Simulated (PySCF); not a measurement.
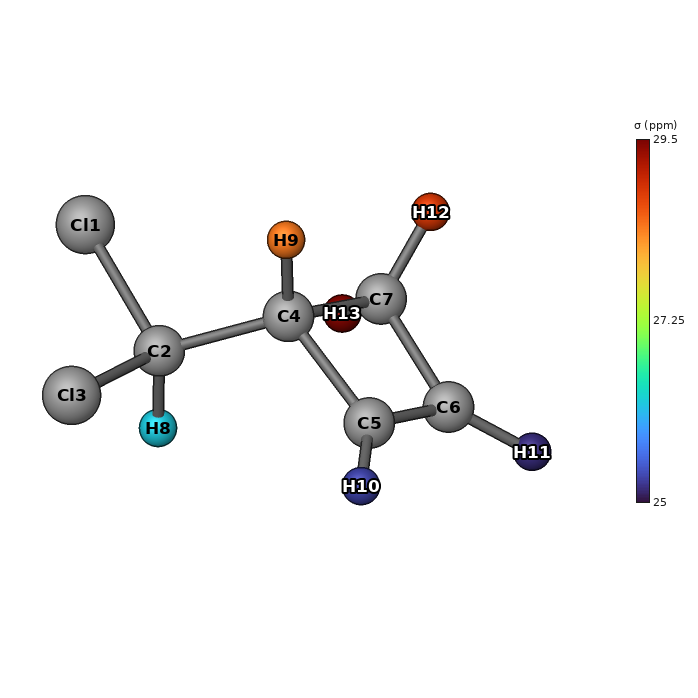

Atoms are coloured by their isotropic NMR shieldings (H only, the others grey). The geometry was computed by an optimisation with GFN2-xTB. No frequency run is at hand to confirm it as a minimum. Method: GIAO PBE0/pcSseg-1 NMR shielding, non-relativistic, gas phase (PySCF 2.14.0).

> Which H atom is the most shielded (lowest chemical shift)?

H13 (29.44 ppm).

> Which H atom is the least shielded (highest chemical shift)?

H11 (25.19 ppm).

> How wide is the range of H shifts?

4.25 ppm.

Give the isotropic NMR shieldings of the H atoms atom by atom.

```tsv
atom	σ (ppm)
H8	26.24
H9	28.41
H10	25.33
H11	25.19
H12	28.85
H13	29.44
```

Run time: the PBE0/pcSseg-1 NMR shielding run behind this (13 atoms in its input) took 29 s (wall time) on one thread of Arm Neoverse N1, with a peak memory of 0.75 GiB. The host was shared with other jobs.
